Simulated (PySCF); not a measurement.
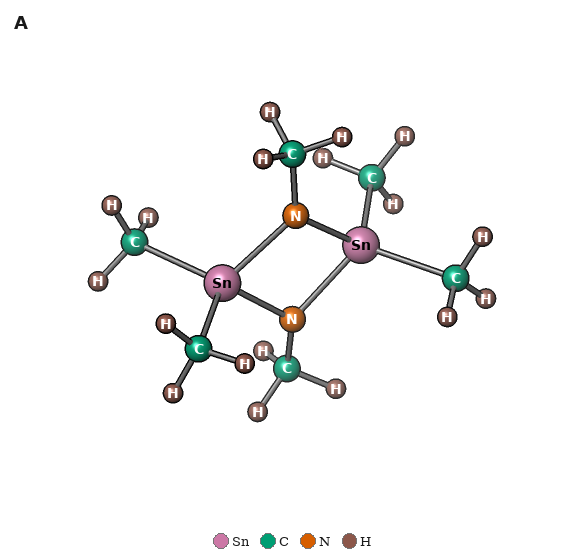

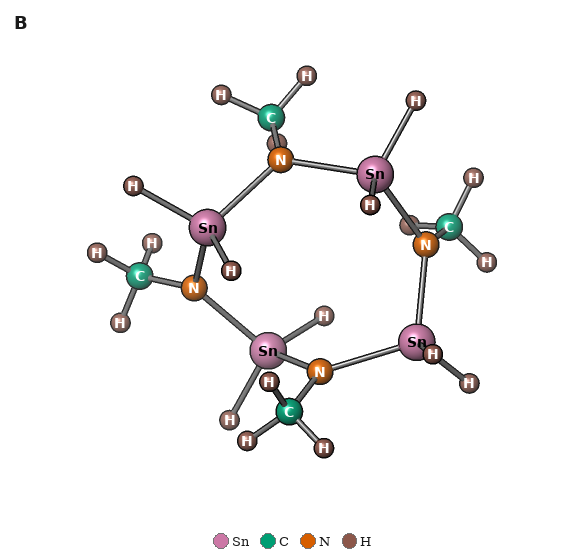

Two related species, optimised with PBE0-D3(BJ)/def2-SVP; properties computed with PySCF 2.14.0. Both: charge 0, singlet.

What are A and B?

Answer. A is cyclo-(Me2SnNMe)2, B is cyclo-(H2SnNMe)4.

Compare them. With B3LYP/def2-SVPD, core potentials on Sn: dipole moment (D), HOMO–LUMO gap (eV), HOMO energy (Kohn–Sham orbital) (eV), lowest vertical singlet excitation (eV), mean static polarisability (bohr³).

```
                               quantity      A      B
                      dipole moment (D)   0.40   0.40
                     HOMO–LUMO gap (eV)   4.84   5.11
   HOMO energy (Kohn–Sham orbital) (eV)  −5.26  −5.81
lowest vertical singlet excitation (eV)   3.99   4.39
     mean static polarisability (bohr³)  172.2  237.1
```

Each is one conformer, and no frequency run is at hand to confirm it as a minimum.

Time and hardware: 4 timed runs behind this (inputs of 28 to 32 atoms) took 2.1 to 49 min of wall time each, on 2 threads of Intel Xeon 6975P-C or Intel Xeon Platinum 8175M. The hosts were shared with other jobs, which can slow a run.
